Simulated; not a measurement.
## AlH2F3: nudged elastic band

System: AlH2F3.
Method: RKS B3LYP/def2-SVP.

It belongs to a series of runs on one base structure; here: band between the two ends. Figures and captions count atoms from 1; the log counts them from 0 in places.

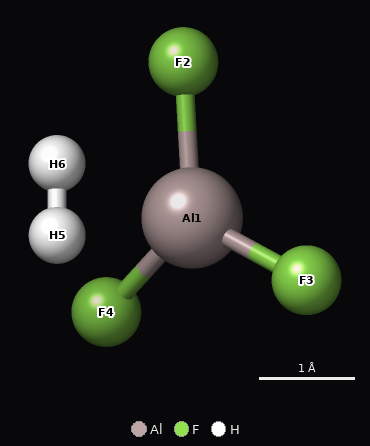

**Figure 1.** The input geometry (ball-and-stick view, seen at a tilt; atoms are numbered from 1 in the order of the input). Sticks mark near contacts. Bond lengths as drawn: Al–F 1.65 Å and H–H 0.77 Å.

**The input**
```yaml
crystal:
  periodic: [false, false, false]
  atoms:
    - { symbol: Al, position_ang: [0.00531, 0.09271, 0.168369] }
    - { symbol: F, position_ang: [-0.001481, 0.63014, 1.733085] }
    - { symbol: F, position_ang: [1.426661, 0.010972, -0.666784] }
    - { symbol: F, position_ang: [-1.417699, -0.063704, -0.653197] }
    - { symbol: H, position_ang: [0.064674, -2.030856, 0.593432] }
    - { symbol: H, position_ang: [0.058435, -1.722761, 1.296294] }
basis:
  gaussian: { orbitals: def2-SVP }
hamiltonian:
  xc: b3lyp
neb:
  order_check: false
  images: 7
  f_tol: 0.05
  max_iterations: 60
  final_atoms:
    - { symbol: Al, position_ang: [0.01879299, -0.52308104, -0.2347001] }
    - { symbol: F, position_ang: [0.01501427, -0.06741886, 1.74283924] }
    - { symbol: F, position_ang: [1.42228754, 0.25985763, -0.67066715] }
    - { symbol: F, position_ang: [-1.42601692, 0.18791075, -0.65857345] }
    - { symbol: H, position_ang: [0.05991688, -2.07100287, 0.06289594] }
    - { symbol: H, position_ang: [0.04590523, -0.8697646, 2.22940453] }
  initial_path:
    images:
      - { positions_ang: [[0.00531, 0.09271, 0.168369], [-0.001481, 0.63014, 1.733085], [1.426661, 0.010972, -0.666784], [-1.417699, -0.063704, -0.653197], [0.064674, -2.030856, 0.593432], [0.058435, -1.722761, 1.296294]] }
      - { positions_ang: [[0.00326852, 0.06692665, 0.12314741], [-0.00127908, 0.48257481, 1.80652905], [1.43492651, 0.00212363, -0.71483672], [-1.43008499, -0.0573024, -0.70377901], [0.06944526, -1.96275273, 0.59937018], [0.05962378, -1.61506895, 1.36076809]] }
      - { positions_ang: [[0.00122705, 0.0411433, 0.07792581], [-0.00107717, 0.33500962, 1.87997309], [1.44319202, -0.00672474, -0.76288943], [-1.44247098, -0.05090081, -0.75436103], [0.07421652, -1.89464946, 0.60530836], [0.06081256, -1.5073769, 1.42524219]] }
      - { positions_ang: [[-0.00081443, 0.01535994, 0.03270422], [-0.00087525, 0.18744443, 1.95341714], [1.45145753, -0.01557311, -0.81094215], [-1.45485697, -0.04449921, -0.80494304], [0.07898778, -1.82654619, 0.61124655], [0.06200134, -1.39968485, 1.48971628]] }
      - { positions_ang: [[-0.00285591, -0.01042341, -0.01251737], [-0.00067334, 0.03987923, 2.02686118], [1.45972304, -0.02442149, -0.85899486], [-1.46724296, -0.03809762, -0.85552505], [0.08375904, -1.75844292, 0.61718473], [0.06319013, -1.2919928, 1.55419038]] }
      - { positions_ang: [[0.00255632, -0.13858782, -0.06806305], [0.00324857, 0.01305471, 1.9558557], [1.45036416, 0.04664829, -0.81191293], [-1.45693645, 0.01840447, -0.80628715], [0.0777985, -1.83658291, 0.47861253], [0.0588689, -1.18643575, 1.72299392]] }
      - { positions_ang: [[0.00796854, -0.26675222, -0.12360874], [0.00717047, -0.01376982, 1.88485021], [1.44100529, 0.11771807, -0.76483101], [-1.44662994, 0.07490656, -0.75704925], [0.07183796, -1.9147229, 0.34004033], [0.05454768, -1.0808787, 1.89179745]] }
      - { positions_ang: [[0.01338077, -0.39491663, -0.17915442], [0.01109237, -0.04059434, 1.81384472], [1.43164642, 0.18878785, -0.71774908], [-1.43632343, 0.13140865, -0.70781135], [0.06587742, -1.99286288, 0.20146813], [0.05022646, -0.97532165, 2.06060099]] }
      - { positions_ang: [[0.01879299, -0.52308104, -0.2347001], [0.01501427, -0.06741886, 1.74283924], [1.42228754, 0.25985763, -0.67066715], [-1.42601692, 0.18791075, -0.65857345], [0.05991688, -2.07100287, 0.06289594], [0.04590523, -0.8697646, 2.22940453]] }
```

Launch command:
```bash
dft run input.yaml --threads 2 --pin off --max-ram 3072MiB --backend cpu --events-out ev --progress --plain --runs-dir out
```

**Output**
```
Engine: dft, x86_64-unknown-linux-gnu
Functional definition: B3LYP
  parameter a0 = 0.2
  parameter ax = 0.72
  parameter ac = 0.81
  exchange = (1 - a0 - ax)*slater_x + ax*b88_x + a0*exact_x
  correlation = (1 - ac)*vwn_rpa_c + ac*lyp_c
683 factors; integrals over basis functions are off by at most 3.7e-4 eV
mean field evaluation 1: about -14772.0242 eV, gradient 5.9e1 eV
mean field evaluation 2: about -14762.2377 eV, gradient 1.0e2 eV
mean field evaluation 4: about -14777.3937 eV, gradient 7.7e-1 eV
mean field evaluation 8: about -14777.4065 eV, gradient 2.4e-3 eV
mean field -14777.40652889 eV, -543.0596734508 hartree, gradient 6.4e-5 eV, S^2 0.000000; 0 other end points of the search recorded, 0 dependent functions left out
the calculation of the forces begins
reference -14777.40675093 eV, -543.0596816108 hartree; 21, 21 occupied and 49, 49 virtual orbitals, 683 factors
686 factors; integrals over basis functions are off by at most 1.2e-3 eV
mean field evaluation 16: about -14776.3056 eV, gradient 5.1e0 eV
mean field -14776.36460008 eV, -543.0213832732 hartree, gradient 8.3e-6 eV, S^2 0.000000; 0 other end points of the search recorded, 0 dependent functions left out
[... from here on the field's lines of each further geometry are left out, up to the last ...]
NEB iter   1: max|band force component| = 3.116e0 eV/Å  barrier→ = 1.9874 eV  barrier← = 0.9454 eV  Δτ_max = 0.2000 Å  (209 SCF iters)
NEB iter   2: max|band force component| = 2.437e0 eV/Å  barrier→ = 1.2680 eV  barrier← = 0.2261 eV  Δτ_max = 0.1993 Å  (208 SCF iters)
NEB iter   3: max|band force component| = 1.994e0 eV/Å  barrier→ = 1.4104 eV  barrier← = 0.3685 eV  Δτ_max = 0.1249 Å  (186 SCF iters)
NEB iter   4: max|band force component| = 1.439e0 eV/Å  barrier→ = 1.2756 eV  barrier← = 0.2337 eV  Δτ_max = 0.0492 Å  (183 SCF iters)
NEB iter   5: max|band force component| = 5.049e-1 eV/Å  barrier→ = 1.2097 eV  barrier← = 0.1678 eV  CI = image 5  Δτ_max = 0.0989 Å  (187 SCF iters)
NEB iter   6: max|band force component| = 3.682e-1 eV/Å  barrier→ = 1.2250 eV  barrier← = 0.1831 eV  CI = image 5  Δτ_max = 0.0273 Å  (180 SCF iters)
NEB iter   7: max|band force component| = 1.635e-1 eV/Å  barrier→ = 1.2252 eV  barrier← = 0.1833 eV  CI = image 5  Δτ_max = 0.0069 Å  (175 SCF iters)
NEB iter   8: max|band force component| = 6.805e-2 eV/Å  barrier→ = 1.2246 eV  barrier← = 0.1826 eV  CI = image 5  Δτ_max = 0.0076 Å  (144 SCF iters)
the calculation of the forces begins
reference -14776.34141216 eV, -543.0205311329 hartree; 21, 21 occupied and 49, 49 virtual orbitals, 685 factors
686 factors; integrals over basis functions are off by at most 1.7e-3 eV
mean field evaluation 608: about -14776.1823 eV, gradient 8.0e-4 eV
mean field -14776.18229703 eV, -543.0146837596 hartree, gradient 5.2e-6 eV, S^2 0.000000; 1 other end points of the search recorded, 0 dependent functions left out
the calculation of the forces begins
reference -14776.18252035 eV, -543.0146919668 hartree; 21, 21 occupied and 49, 49 virtual orbitals, 686 factors
NEB iter   9: max|band force component| = 3.489e-2 eV/Å  barrier→ = 1.2242 eV  barrier← = 0.1823 eV  CI = image 5  Δτ_max = 0.0000 Å  (311 SCF iters)
```

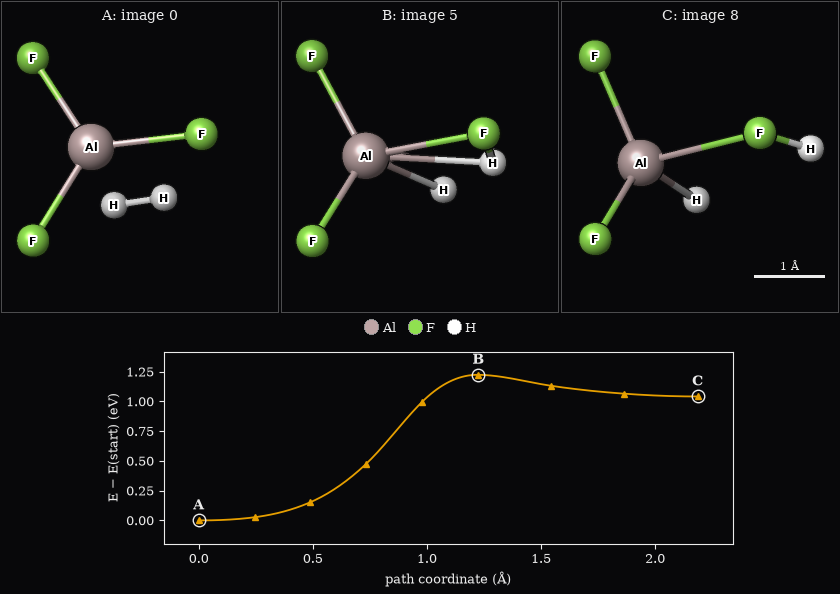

**Figure 2.** Images of the last band (counted from 0; ball-and-stick, seen at a tilt) above the energy along the path; the line is a cubic interpolation that uses the forces. The highest image is number 5, 1.224 eV above the start and 0.182 eV above the end (the climbing image); the end lies 1.042 eV above the start. The path is 2.19 Å long. The band converged in 9 iterations.

```
Total energy: -14776.18252035 eV, -543.0146919668 hartree
Atom 0 at     0.016362    -0.342089    -0.079013 Å, force     0.002807    -0.030514     0.021078 eV/Å
Atom 1 at     0.019144    -0.042773     1.779885 Å, force    -0.005015    -0.025052     0.019272 eV/Å
Atom 2 at     1.443017     0.168077    -0.743454 Å, force    -0.013162     0.010528    -0.015886 eV/Å
Atom 3 at    -1.441060     0.099476    -0.725633 Å, force     0.012882     0.010401    -0.016887 eV/Å
Atom 4 at     0.057455    -1.858767     0.638638 Å, force    -0.006702    -0.002488    -0.005697 eV/Å
Atom 5 at     0.040982    -1.107423     1.600776 Å, force     0.009190     0.037126    -0.001880 eV/Å
Dipole moment:     0.008742    -0.303607     0.347978 e Å
this run last wrote the band of iteration 9 to [file]
```

**The last band as extended XYZ (Å, eV, eV/Å)**
```
6
Properties=species:S:1:pos:R:3:forces:R:3 image=0 energy=-14777.40653
Al    0.0053    0.0927    0.1684    0.0000  -0.0041   0.0060
F    -0.0015    0.6301    1.7331    0.0001   0.0000  -0.0037
F     1.4267    0.0110   -0.6668   -0.0020   0.0012  -0.0004
F    -1.4177   -0.0637   -0.6532    0.0020   0.0012  -0.0005
H     0.0647   -2.0309    0.5934   -0.0001   0.0029   0.0086
H     0.0584   -1.7228    1.2963    0.0000  -0.0012  -0.0100
6
Properties=species:S:1:pos:R:3:forces:R:3 image=1 energy=-14777.37993
Al    0.0062    0.0551    0.1314   -0.0028   0.0827   0.0375
F     0.0030    0.4600    1.7403   -0.0041   0.1790   0.0072
F     1.4236    0.0613   -0.7144   -0.0036  -0.0384   0.0212
F    -1.4179   -0.0137   -0.7002    0.0060  -0.0384   0.0204
H     0.0646   -2.0220    0.6781    0.0012  -0.0618  -0.0597
H     0.0564   -1.6242    1.3359    0.0033  -0.1231  -0.0266
6
Properties=species:S:1:pos:R:3:forces:R:3 image=2 energy=-14777.25338
Al    0.0084   -0.0241    0.0959   -0.0105   0.3947   0.1511
F     0.0081    0.2980    1.7366   -0.0117   0.5074   0.0071
F     1.4263    0.0915   -0.7421   -0.0235  -0.1145   0.0188
F    -1.4228    0.0173   -0.7262    0.0288  -0.1132   0.0159
H     0.0628   -1.9634    0.7403    0.0058  -0.2506  -0.0671
H     0.0530   -1.5028    1.3666    0.0112  -0.4238  -0.1259
6
Properties=species:S:1:pos:R:3:forces:R:3 image=3 energy=-14776.92928
Al    0.0117   -0.1388    0.0487   -0.0226   0.8739   0.4799
F     0.0128    0.1617    1.7313   -0.0206   0.8924  -0.1347
F     1.4337    0.1133   -0.7530   -0.0408  -0.2092  -0.0173
F    -1.4309    0.0422   -0.7352    0.0512  -0.2069  -0.0215
H     0.0596   -1.8890    0.7695    0.0072  -0.2927   0.2869
H     0.0489   -1.3728    1.4099    0.0256  -1.0574  -0.5932
6
Properties=species:S:1:pos:R:3:forces:R:3 image=4 energy=-14776.40793
Al    0.0145   -0.2561   -0.0141   -0.0163   0.7380   0.5451
F     0.0173    0.0551    1.7453   -0.0160   0.6212  -0.2240
F     1.4396    0.1298   -0.7570   -0.0310  -0.1635  -0.0310
F    -1.4367    0.0630   -0.7377    0.0391  -0.1621  -0.0337
H     0.0567   -1.8492    0.7423   -0.0023   0.0478   0.6703
H     0.0445   -1.2261    1.4924    0.0265  -1.0815  -0.9267
6
Properties=species:S:1:pos:R:3:forces:R:3 image=5 energy=-14776.18230
Al    0.0164   -0.3421   -0.0790    0.0028  -0.0305   0.0211
F     0.0191   -0.0428    1.7799   -0.0050  -0.0251   0.0193
F     1.4430    0.1681   -0.7435   -0.0132   0.0105  -0.0159
F    -1.4411    0.0995   -0.7256    0.0129   0.0104  -0.0169
H     0.0575   -1.8588    0.6386   -0.0067  -0.0025  -0.0057
H     0.0410   -1.1074    1.6008    0.0092   0.0371  -0.0019
6
Properties=species:S:1:pos:R:3:forces:R:3 image=6 energy=-14776.27510
Al    0.0178   -0.4284   -0.1530    0.0007  -0.0895  -0.0668
F     0.0191   -0.0654    1.7987    0.0003  -0.0103   0.0118
F     1.4326    0.2166   -0.7317   -0.0049   0.0282   0.0015
F    -1.4337    0.1472   -0.7139    0.0044   0.0273   0.0004
H     0.0579   -1.9186    0.4587   -0.0006  -0.0478  -0.1434
H     0.0421   -1.0350    1.8125    0.0000   0.0920   0.1965
6
Properties=species:S:1:pos:R:3:forces:R:3 image=7 energy=-14776.34119
Al    0.0187   -0.4793   -0.1996    0.0007  -0.0235  -0.0234
F     0.0187   -0.0629    1.7732   -0.0002   0.0081  -0.0114
F     1.4247    0.2485   -0.7088   -0.0083   0.0060   0.0073
F    -1.4276    0.1772   -0.6927    0.0075   0.0066   0.0065
H     0.0592   -1.9953    0.2662    0.0003  -0.0327  -0.0773
H     0.0421   -0.9717    2.0329   -0.0001   0.0355   0.0983
6
Properties=species:S:1:pos:R:3:forces:R:3 image=8 energy=-14776.36460
Al    0.0188   -0.5231   -0.2347   -0.0004  -0.0088   0.0146
F     0.0150   -0.0674    1.7428    0.0022  -0.0099   0.0035
F     1.4223    0.2599   -0.6707   -0.0024   0.0041  -0.0056
F    -1.4260    0.1879   -0.6586    0.0015   0.0042  -0.0065
H     0.0599   -2.0710    0.0629    0.0005   0.0017  -0.0036
H     0.0459   -0.8698    2.2294   -0.0015   0.0087  -0.0024
```

**Results in brief**

| quantity | value |
| --- | --- |
| outcome | converged |
| highest image above the start | 1.224 eV |
| highest image above the end | 0.182 eV |
| hardware | 2 threads of Intel Xeon (Granite Rapids), 64 GiB of memory available, shared host |
| wall time | 38 s (CPU time 70 s) |
| peak memory | 0.14 GiB |

Whether the highest image is a saddle point, and of what order, was not checked.
